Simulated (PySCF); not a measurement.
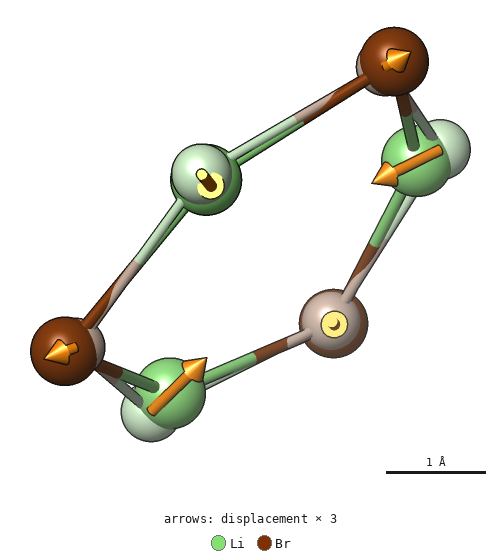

A relaxation of Li3Br3. The starting structure is drawn faded, the final one solid; orange arrows show the displacements, magnified 3 times. The two geometries are superimposed by the best rigid fit.

Style: ball-and-stick. Shown from a free direction.

The start comes from GFN2-xTB.

Level of theory: PBE0-D3(BJ)/def2-SVP geometry optimisation, gas phase (PySCF). 

Question: Atoms of which element are displaced furthest, and by how much?

Answer: Lithium: up to 0.31 Å, against 0.15 Å for bromine.

Question: What did the optimiser do to the structure, and how much energy did it gain?

Answer: The energy falls by 23.2 kJ/mol in 20 geometry steps. The largest force component goes from 0.34 to 0.033 eV/Å. The atom that moves furthest after the best rigid fit is a Li atom (0.31 Å). Largest moves by element: Li 0.31 Å, Br 0.15 Å. Some distances before and after: Br–Li 2.358 → 2.332 Å. Among the angles between lasting bonds that change: Li–Br–Li 113.2° → 94.3°, Br–Li–Br 126.8° → 145.5°, Li–Br–Li 113.2° → 95.4°.

Time and hardware: the PBE0-D3(BJ)/def2-SVP geometry optimisation behind this (6 atoms in its input) took 2.4 min of wall time on one thread (processor not recorded).
